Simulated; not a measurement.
# WS₂: phonon dispersion

A single layer of WS₂ with a hexagonal cell, 3.1 Å from its lowest to its highest nuclei; a = 3.146 Å in the plane. Frequencies computed with PBEsol by linear response on a 6 × 6 × 1 mesh of wavevectors.

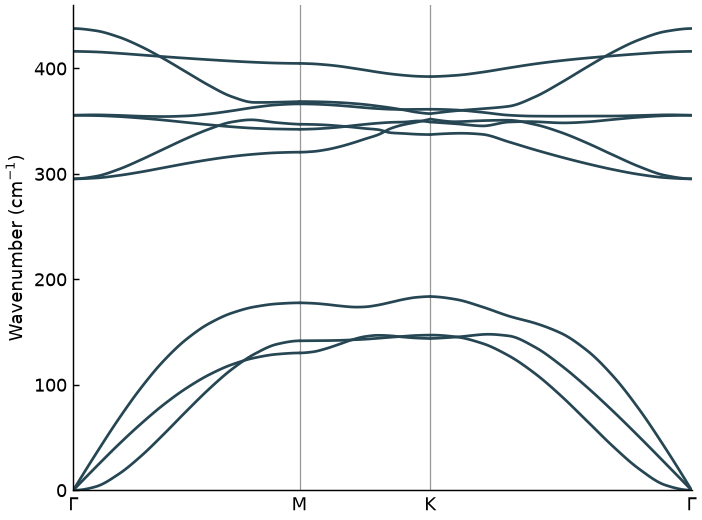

**How many atoms does the primitive cell hold, judging by the number of branches?** Three: there are 9 branches, three for each atom.

**What is the widest gap in the spectrum on these lines?** It runs from 184 to 295 cm⁻¹, with three branches below it.

**What is the highest frequency on the path, in cm⁻¹ and in meV?** 438 cm⁻¹, which is 54.3 meV.

The run (DFPT phonons, PBEsol, WS2, 3 atoms, k-mesh 12×12×1, cutoff 420 eV, q-mesh 6×6×1) took 3.7 min on 8 threads of Arm Neoverse V1, shared host.
